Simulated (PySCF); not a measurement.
**NMR shielding calculation, with input and output: C$_{4}$H$_{2}$F$_{3}$NO**

The run: NMR shielding calculation of C$_{4}$H$_{2}$F$_{3}$NO. Method and program: GIAO PBE0/pcSseg-1 NMR shielding, non-relativistic, gas phase (PySCF 2.14.0).

The geometry comes from this level: GFN2-xTB. It belongs to a series of runs on one base structure; here: PBE0/pcSseg-1; aux def2-qzvpp-jkfit; damp 0.3. Figures and captions count atoms from 1; the log counts them from 0 in places.

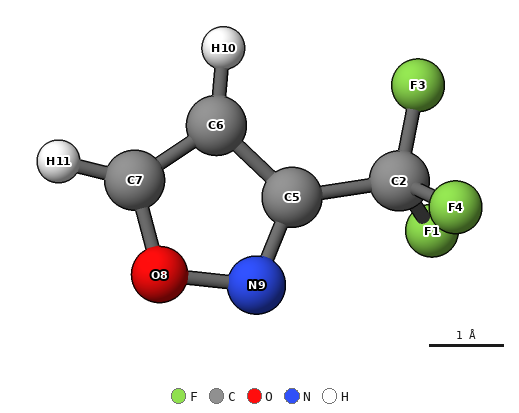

*The input geometry (ball-and-stick view, seen at a tilt; atoms are numbered from 1 in the order of the input).*

Bond lengths as drawn: C–C 1.36 to 1.49 Å, C–F 1.34 Å, C–H 1.07 Å, C–N 1.31 Å, C–O 1.33 Å and N–O 1.33 Å.

Input:
```
{"job": {"kind": "nmr", "xc": "PBE0", "basis": "pcSseg-1", "pop": false, "scf": {"aux": "def2-qzvpp-jkfit", "damp": 0.3}}, "charge": 0, "multiplicity": 1}
F     -2.217287    -0.416710     1.245566
C     -1.677743    -0.041290     0.080006
F     -1.992291     1.252442    -0.090494
F     -2.311951    -0.719873    -0.883363
C     -0.197070    -0.242081     0.042475
C      0.797501     0.747396    -0.148153
C      1.952305     0.022051    -0.094269
O      1.666050    -1.262708     0.107598
N      0.344395    -1.425623     0.191999
H      0.656409     1.796194    -0.296056
H      2.985109     0.292872    -0.181272
```

The first line tells a small driver script what to run in PySCF; the rest is the geometry in Å.

Machine: 1 CPU thread, shared host.

Launched with:
```bash
OMP_NUM_THREADS=1 python <driver script> task.json out
```

The program's output:
```
damping 0.30 in the first 6 cycles
final grid: 112592 points
cycle   1  E = -582.2817476699  dE =  1.922e+00  |g| = 9.344e-01  |ddm| = 3.322e+00
cycle   2  E = -582.3589413236  dE = -7.719e-02  |g| = 6.762e-01  |ddm| = 8.057e-01
cycle   3  E = -582.3835914618  dE = -2.465e-02  |g| = 5.341e-01  |ddm| = 6.358e-01
cycle   4  E = -582.3899961885  dE = -6.405e-03  |g| = 4.816e-01  |ddm| = 5.551e-01
cycle   5  E = -582.3880370830  dE =  1.959e-03  |g| = 4.770e-01  |ddm| = 5.651e-01
cycle   6  E = -582.2503685667  dE =  1.377e-01  |g| = 9.579e-01  |ddm| = 9.093e-01
cycle   7  E = -581.7309576138  dE =  5.194e-01  |g| = 1.871e+00  |ddm| = 1.757e+00
cycle   8  E = -582.4280695512  dE = -6.971e-01  |g| = 1.219e-01  |ddm| = 1.184e+00
cycle   9  E = -582.4286086218  dE = -5.391e-04  |g| = 1.015e-01  |ddm| = 1.437e-01
cycle  10  E = -582.4308370210  dE = -2.228e-03  |g| = 1.262e-02  |ddm| = 7.718e-02
cycle  11  E = -582.4308678152  dE = -3.079e-05  |g| = 4.869e-03  |ddm| = 1.243e-02
cycle  12  E = -582.4308729142  dE = -5.099e-06  |g| = 6.700e-04  |ddm| = 3.753e-03
cycle  13  E = -582.4308730035  dE = -8.928e-08  |g| = 2.834e-04  |ddm| = 6.808e-04
cycle  14  E = -582.4308730180  dE = -1.457e-08  |g| = 7.326e-05  |ddm| = 2.158e-04
cycle  15  E = -582.4308730189  dE = -8.390e-10  |g| = 2.235e-05  |ddm| = 5.831e-05
converged SCF energy = -582.4308730189

GIAO shielding tensors (ppm)
atom      isotropic    diamagn.    paramagn.     s11        s22        s33       span
  0 F      241.307     470.168    -228.861    163.070    232.755    328.097    165.026
  1 C       56.800     235.817    -179.017     44.829     58.396     67.175     22.346
  2 F      255.014     473.191    -218.177    181.860    230.907    352.274    170.414
  3 F      241.083     470.174    -229.091    162.713    232.610    327.927    165.214
  4 C       25.144     257.772    -232.628    -75.176     36.407    114.202    189.378
  5 C       74.594     253.123    -178.529     -6.217     72.577    157.422    163.640
  6 C       21.060     253.420    -232.360    -64.282     16.051    111.411    175.693
  7 O      -77.900     395.422    -473.322   -217.712   -178.602    162.613    380.325
  8 N     -159.650     319.912    -479.562   -434.972   -133.609     89.632    524.604
  9 H       24.803      31.285      -6.482     22.103     24.984     27.321      5.217
 10 H       22.990      29.116      -6.126     21.140     23.184     24.647      3.507
```

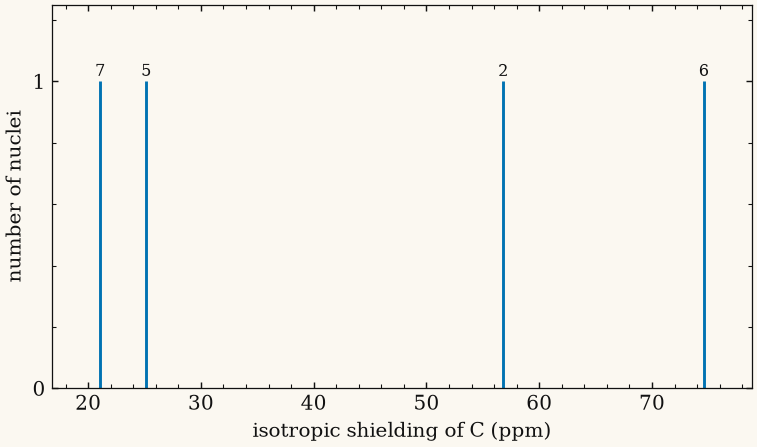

*Isotropic shieldings of the carbon nuclei in this fixed geometry, labelled by atom number; shielding grows to the right, so chemical shift grows to the left.*

The least shielded is C7 (21.1 ppm), the most shielded C6 (74.6 ppm).

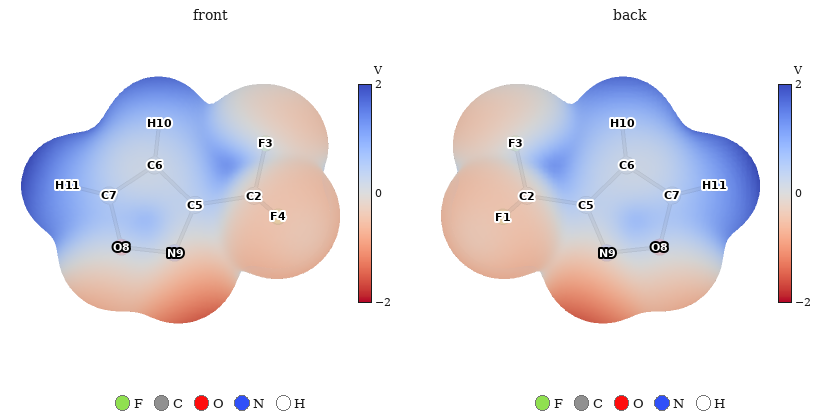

*The electrostatic potential painted on the density surface at 0.002 e/bohr³, seen at a tilt and from behind; red is negative and blue positive.*

A positive charge is drawn to the negative regions and a negative charge to the positive ones. Its dipole moment is 3.85 D.

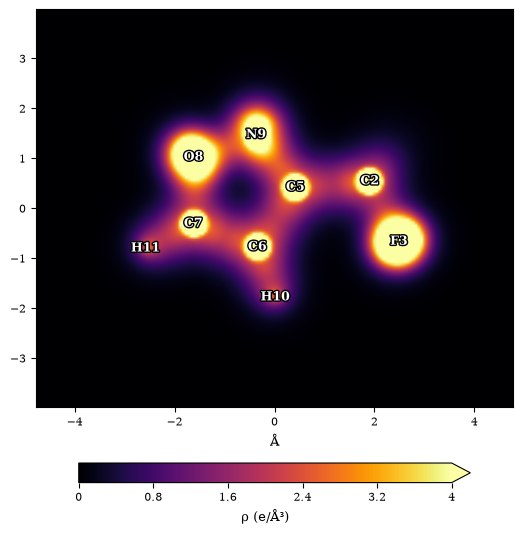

*Electron density on the plane of atoms C7, O8 and N9.*

Atoms in the plane: C, F, O, N and H. C–N (1.31 Å): ρ at the midpoint is about 2.6 e/Å³. C–O (1.33 Å): ρ is about 2.5 e/Å³ halfway. N–O (1.33 Å): ρ is about 2.6 e/Å³ halfway. C–F (1.34 Å): ρ at the midpoint is about 2.4 e/Å³.

Summary:

```tsv
quantity	value
outcome	converged
total energy	−582.430873 hartree
HOMO	−8.54 eV
LUMO	−1.28 eV
dipole moment	3.85 D
isotropic shielding, F	241.1 to 255.0 ppm
isotropic shielding, C	21.1 to 74.6 ppm
isotropic shielding, O	−77.9 ppm
isotropic shielding, N	−159.6 ppm
isotropic shielding, H	23.0 to 24.8 ppm
wall time	37 s
peak memory	0.72 GiB
```

Notes:

Settings chosen away from the usual ones: PBE0/pcSseg-1; aux def2-qzvpp-jkfit; damp 0.3.

Hardware: one thread of Arm Neoverse N1. The machine was shared with other jobs.
